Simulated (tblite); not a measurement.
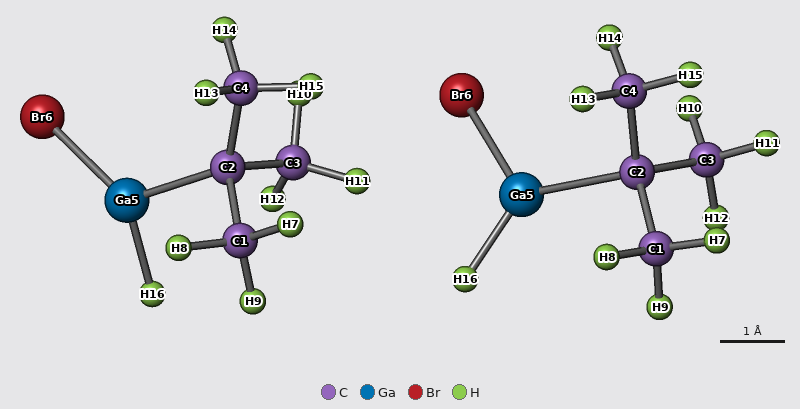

Two geometries of C4H10BrGa, drawn at one scale. One is the start of a relaxation, the other its converged end. The picture is a ball-and-stick view, seen from a free direction.

Method: GFN2-xTB geometry optimisation, gas phase (tblite 0.8.0). 

> Which of the two is the end point?

The right one is the relaxed one. Over 138 geometry steps the energy falls by 105.4 kJ/mol. H16 moves most after the best rigid fit: 1.52 Å. By element the largest moves are H 1.52 Å, Br 0.58 Å, C 0.29 Å, Ga 0.14 Å. Some distances before and after: C2–Ga5 1.891 → 2.094 Å, Ga5–Br6 2.177 → 2.302 Å, Ga5–H16 1.639 → 1.601 Å, C1–H7 1.127 → 1.091 Å. Among the angles between lasting bonds that change: C2–Ga5–H16 102.3° → 126.5°, C4–C2–Ga5 127.0° → 109.0°, Br6–Ga5–H16 120.4° → 111.9°. Among other motions, groups turn about C2–C3 by about 35°.
